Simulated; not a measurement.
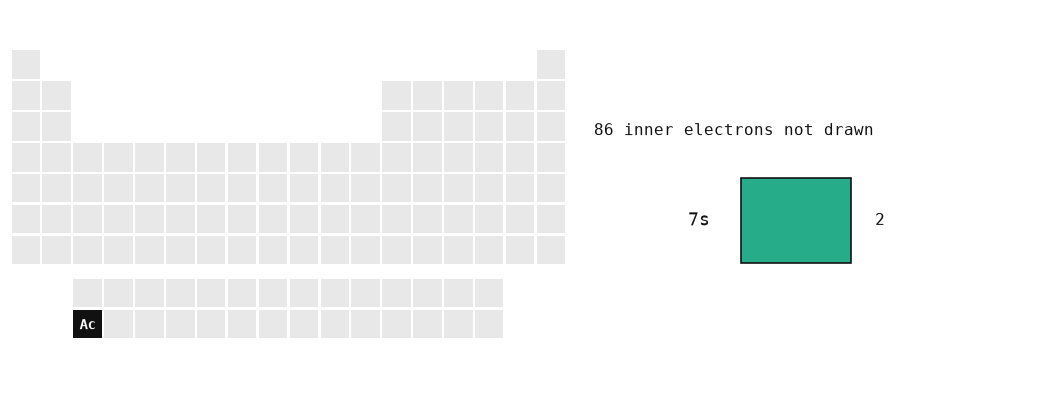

Fig. 1: Left, the place of actinium in the periodic table; right, the outer shells as the input fills them: a box for each of the 2l + 1 orbitals, shaded by the share of the shell that is filled, with the electron count at the right.

# Ac⁺: atomic calculation

System: the actinium ion Ac⁺ in the configuration [Rn] 7s2.
Method: scalar-relativistic Kohn-Sham, PBE, spin-polarised, spherical densities, finite nucleus (the in-house radial solver).

### Input
```
Z 89
configuration [Rn] 7s2
relativity scalar-relativistic
functional pbe,pbe
spin polarised
nucleus finite rms 5.6697 fm
c 137.035999084
threshold 0.1
max_iterations 86
```

Energies in input and log are in hartree, lengths in bohr (the nuclear radius in fm).

Hardware: 1 thread of Intel Xeon, 108 GiB of memory available, shared host.

The run was one of a batch that the task file lists, launched with:
```bash
python <driver script> task.json out
```

### Log
```
1s      1   1.0000       -3932.05774787
2s      1   1.0000        -726.19705967
2p      1   3.0000        -610.25504740
3s      1   1.0000        -181.30108084
3p      1   3.0000        -148.81111721
3d      1   5.0000        -119.08267160
4s      1   1.0000         -45.24487897
4p      1   3.0000         -34.61193634
4d      1   5.0000         -23.39060303
4f      1   7.0000         -11.31845991
5s      1   1.0000          -9.90846504
5p      1   3.0000          -6.70004287
5d      1   5.0000          -3.20835192
6s      1   1.0000          -1.74971917
6p      1   3.0000          -0.99350162
7s      1   1.0000          -0.34046529
1s      2   1.0000       -3932.05774787
2s      2   1.0000        -726.19705967
2p      2   3.0000        -610.25504740
3s      2   1.0000        -181.30108084
3p      2   3.0000        -148.81111721
3d      2   5.0000        -119.08267160
4s      2   1.0000         -45.24487897
4p      2   3.0000         -34.61193634
4d      2   5.0000         -23.39060303
4f      2   7.0000         -11.31845991
5s      2   1.0000          -9.90846504
5p      2   3.0000          -6.70004287
5d      2   5.0000          -3.20835192
6s      2   1.0000          -1.74971917
6p      2   3.0000          -0.99350162
7s      2   1.0000          -0.34046529
Etot -25691.28525014304
Ekin 29790.421531483902
Encl -64648.90282356392
Eh 9611.614093793987
Exc -444.4180518570047
err 3.813980524213654e-05
it 10
```

### Outcome

| quantity | value |
| --- | --- |
| outcome | converged |
| total energy | −25691.2853 hartree |
| kinetic energy | 29790.4215 hartree |
| electron–nucleus energy | −64648.9028 hartree |
| Hartree energy | 9611.6141 hartree |
| exchange–correlation energy | −444.418052 hartree |
| radius at density 0.001 e/bohr³ | 5.14 bohr |
| SCF iterations | 10 |

### What is odd here

A numerical setting was moved from its usual value: convergence threshold tolx = 0.1. The program ran to the end, and its total energy equals that of the same run with the usual input (−25691.28525 hartree) within 10⁻⁵ hartree, so the oddity leaves no trace in it.

Time and hardware: of two timed runs behind this, the shorter took 0.25 s of wall time and the longer 0.34 s, on one thread of Intel Xeon Platinum 8559C. The machines were shared with other jobs, which can slow a run.
